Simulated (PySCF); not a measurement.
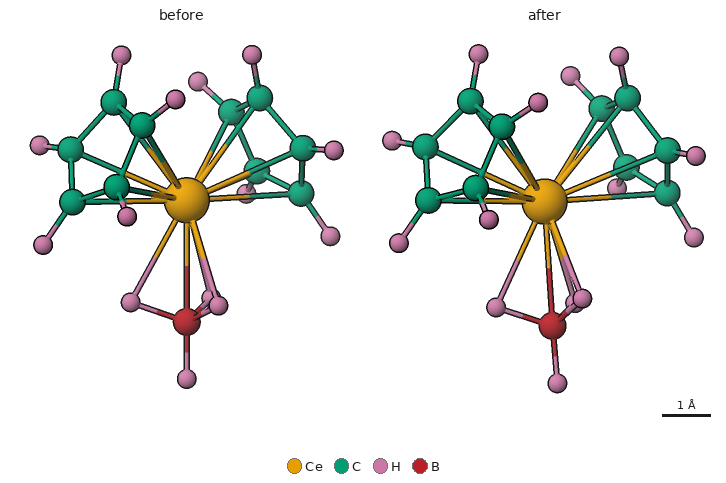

The structure of C10H14BCe before (left) and after (right) a relaxation, at one scale.

Style: ball-and-stick. Shown at a tilt.

These are results of RKS PBE0, Ce lcecp-1-SVP with ECP47, C def2-SVP, H def2-SVP, B def2-SVP; non-relativistic Hamiltonian with scalar-relativistic core potentials; density fitting in PySCF, not measurements. 

What changed between the two?

The energy falls by 8.91 kcal/mol in 18 geometry steps. The largest force component goes from 1.4 to 0.0092 eV/Å. An H atom moves most after the best rigid fit: 0.28 Å. Largest moves by element: H 0.28 Å, C 0.21 Å, Ce 0.19 Å, B 0.12 Å. Some distances before and after: C–Ce 2.667 → 2.810 Å, C–Ce 2.667 → 2.781 Å, Ce–H 2.443 → 2.385 Å, B–Ce 2.555 → 2.610 Å. Among the angles between lasting bonds that change: Ce–H–B 80.6° → 85.5°, Ce–B–H 70.6° → 65.7°, H–B–H 109.5° → 105.4°. Cost: 8 min on 4 threads of Arm Neoverse V1 (shared host), peak memory 4.2 GiB.
